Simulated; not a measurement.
# I(V) of Fe(100) / 5 layers LiF / Al(100), part 3 of 3

How much leaks through the barrier in Fe(100) / 5 layers LiF / Al(100)?

unnamed code; plane-wave DFT, PBE+D3(BJ), PAW files, collinear spin; relaxation of a short slab with its lowest layers held; PAW set soft_1 (the session's first sound run).

So far. Step 2 (Relaxation of a short slab): One spacing between layers goes from 2.90 Å at the start to 2.25 Å. The largest force component on a free atom ends at 0.011 eV/Å, under the tolerance of 0.03, after 9 steps.

## 3. Current against voltage (continued)

Level of this step: plane-wave DFT, PBE, PAW files, collinear spin; density and current solved under bias between two reservoirs (Landauer), middle relaxed in a short slab, bulk layers laid on; PAW set soft_1.

Table of open channels of the leads at 0 V, zone mean by energy, zero at the Fermi level:

```tsv
energy (eV)	channels left up	channels_left down	channels right up	channels_right down
-0.288	2.23	1.24	1.55	1.55
-0.252	2.19	1.10	1.55	1.55
-0.216	2.23	1.04	1.57	1.57
-0.180	2.21	1.01	1.53	1.53
-0.144	2.10	0.985	1.53	1.53
-0.108	2.12	0.985	1.55	1.55
-0.072	2.08	0.965	1.57	1.57
-0.036	2.04	0.945	1.59	1.59
0.000	1.98	0.905	1.61	1.61
0.036	1.82	0.825	1.62	1.62
0.072	1.73	0.81	1.70	1.70
0.108	1.56	0.835	1.67	1.67
0.144	1.46	0.815	1.65	1.65
0.180	1.29	0.855	1.72	1.72
0.216	1.18	0.875	1.72	1.72
0.252	1.12	0.935	1.72	1.72
0.288	1.09	0.885	1.72	1.72
```

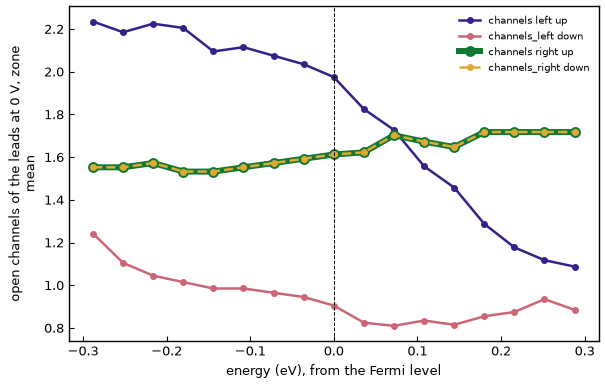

Open channels of the leads at 0 V, zone mean, plotted against energy.

Table of Hartree potential energy less that at 0 V, planar mean by z:

```tsv
z (Å)	0.5 V (eV)	-0.5 V (eV)	1 V (eV)	-1 V (eV)
0	0.00138	-0.00382	-0.0054	-0.00768
10	0.253	-0.253	0.507	-0.506
20	0.253	-0.253	0.507	-0.506
30	0.223	-0.223	0.448	-0.446
40	-0.221	0.222	-0.441	0.444
50	-0.245	0.247	-0.489	0.494
60	-0.248	0.247	-0.495	0.494
70	-0.0410	0.0379	-0.0916	0.0755
```

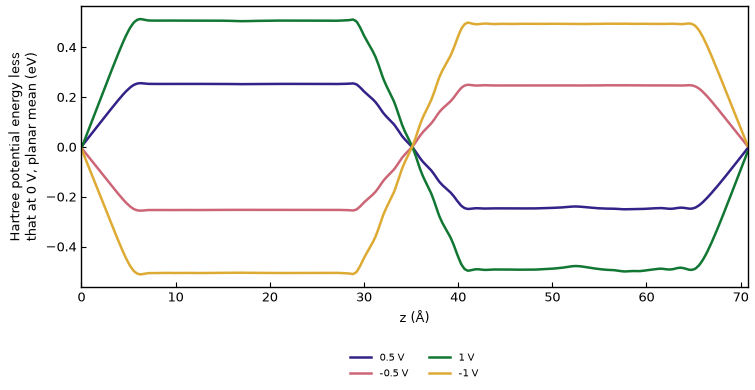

Hartree potential energy less that at 0 V, planar mean, plotted against z.

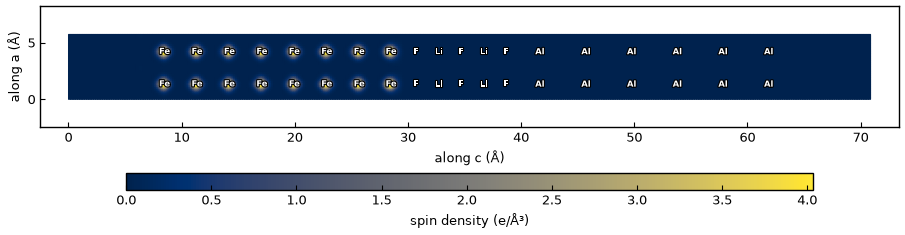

Spin density in the ca plane at fractional y = 0.000, with atoms of Fe and F and Li and Al within 0.2 Å of it. The map starts off the cell's origin, so that atoms lie inside it.

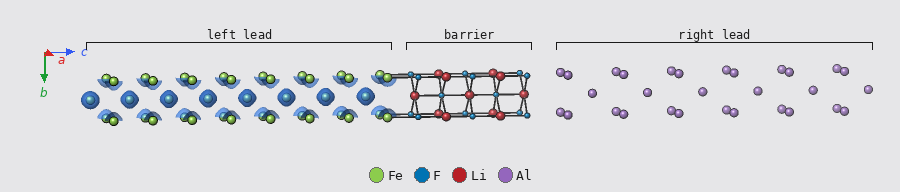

Surface of spin density = 0.67 e/Å³, which holds about 70 % of the integral of its size.

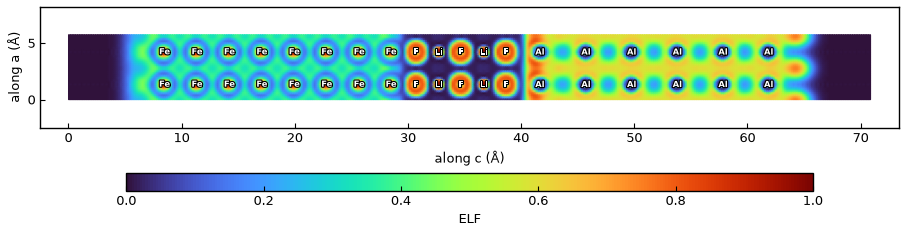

ELF in the ca plane at fractional y = 0.000, with atoms of Fe and F and Li and Al within 0.2 Å of it. It is the smooth field of the valence electrons, not physical close to the nuclei. The map starts off the cell's origin, so that atoms lie inside it.

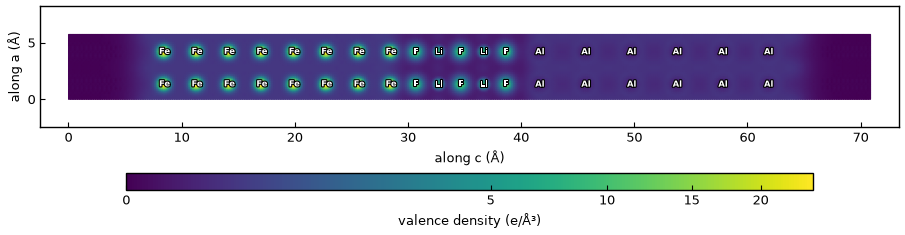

Valence density in the ca plane at fractional y = 0.000, with atoms of Fe and F and Li and Al within 0.2 Å of it. It is the smooth field of the valence electrons, not physical close to the nuclei. The map starts off the cell's origin, so that atoms lie inside it. The colour scale is stretched toward low values.

The biased cycles converged, and the potential of a lead differs from one period to the next by at most 50 meV, more than the few hundredths of an eV wanted.

By hand: at 1 V the transmission averages 1.4e-7 per spin between −V/2 and V/2, so I ≈ G0 T V = 7.748×10⁻⁵ S × 1.4e-7 × 1 V = 1.1e-11 A, against 1.0e-11 A from the program's sum.

## 4. Differences of the sweep

This step: plane-wave DFT, PBE, PAW files, collinear spin; density and current solved under bias between two reservoirs (Landauer), differences of the sweep; PAW set soft_1.

Table of dI/dV by differences by bias:

```tsv
bias (V)	dI/dV by differences (G0 a cell)
-0.750	1.2e-7
-0.250	1.2e-7
0.250	1.5e-7
0.750	1.1e-7
```

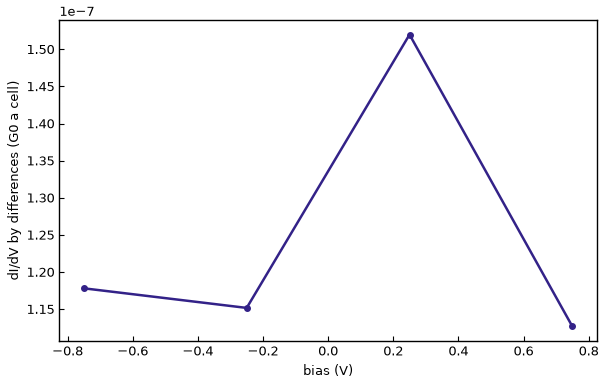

dI/dV by differences, plotted against bias.

Rectification, by row:

```tsv
|V| (V)	I(+V) / |I(-V)|
0.5	1.32
1	1.136
```

## 5. What came out

```
conductance at 0 V        : 2.8e8 S/m²
current density at -1 V   : -1.10e8 A/m²
current density at -0.5 V : -54296100 A/m²
current density at 0.5 V  : 71652700 A/m²
current density at 1 V    : 1.25e8 A/m²
voltage drop at 1 V       : 0.992 V
```

The junction passes 1.2e8 A/m² at 1 V and has a conductance of 2.8e8 S/m² at 0 V. With 3.0e-7 G0 per surface cell the junction is in the tunnelling regime. 99.2 % of the bias falls between the cuts in the two leads at 1 V, the rest at the reservoirs. From 0.5 to 1 V in size, I/V changes by a factor of 0.87 on the positive branch (near linear) and 1.0 on the negative one (near linear). The conductance at 0 V is 1.9 times I/V at 0.5 V: the program adds narrow levels between its energy steps, which lift the value at 0 V over the thermal mean of the listed points, 2.1e-7, and weigh less under bias. The leads' potential fails to repeat by up to 50 meV, more than the few hundredths of an eV wanted. The program's estimate of what unresolved edges and levels may hide is 118 times the current at worst; it passes a fifth at 0.5, -0.5, 1 and -1 V, so those currents, and ratios taken from them, are uncertain by as much. On every other k-point the current differs by up to 39 % (at 0.5 V), so the mesh isn't converged. A semilocal functional makes the barrier's gap too small, which is expected to leave the current too high. One magnetic start was tried, and the two spins conduct in parallel without mixing. The LiF is strained by 0.69 % in plane.

Measured cost of this study's runs, whether or not they are used above (cutoff 420 eV), all on 4 threads of Arm Neoverse V1, shared host:

| run | level | formula | atoms | k-mesh | wall time |
| --- | --- | --- | --- | --- | --- |
| relaxation of atoms | PBE+D3(BJ), spin-polarised | Li5Al4Fe4F5 | 18 | 9×9×1 | 4.5 min |
| SCF and current under bias | PBE, spin-polarised | Li5Al12Fe16F5 | 38 | 7×7×1 | 88 min |

[Logs are printed without paths, hosts, clocks, repeated set-up lines and the standing remarks that a program may print on its own settings, such as how far it seeks lower states.]

[Hosts, paths, dates, database ids (printed as entryN), source tags and the programs' standing remarks are cut or masked in the printed files.]
